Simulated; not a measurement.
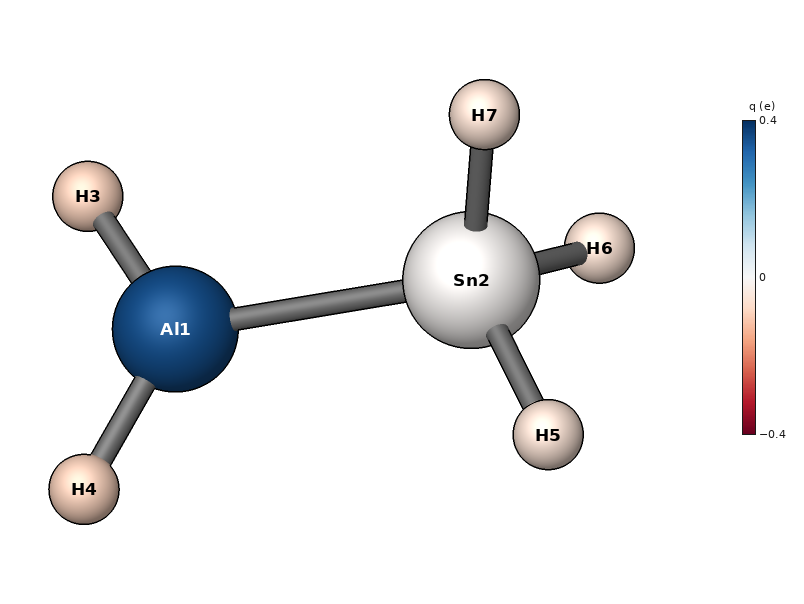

Atoms are coloured by their Mulliken charges. The computed structure is the end point of a PBE0-D4/def2-TZVP optimisation. No frequency run is at hand to confirm it as a minimum. Level of theory: RKS PBE0-D4/def2-TZVP, core potentials on Sn.

List the Mulliken charges.

```tsv
atom	value (e)
Al1	0.35
Sn2	−0.01
H3	−0.09
H4	−0.09
H5	−0.05
H6	−0.06
H7	−0.06
```

Mulliken values depend strongly on the basis set and can even reverse the polarity of a bond.

Timing: the PBE0-D4/def2-TZVP relaxation behind this (7 atoms in its input) needed 15 s (wall time) on 2 threads of Arm Neoverse V2. The host was shared, and the program was a development build.
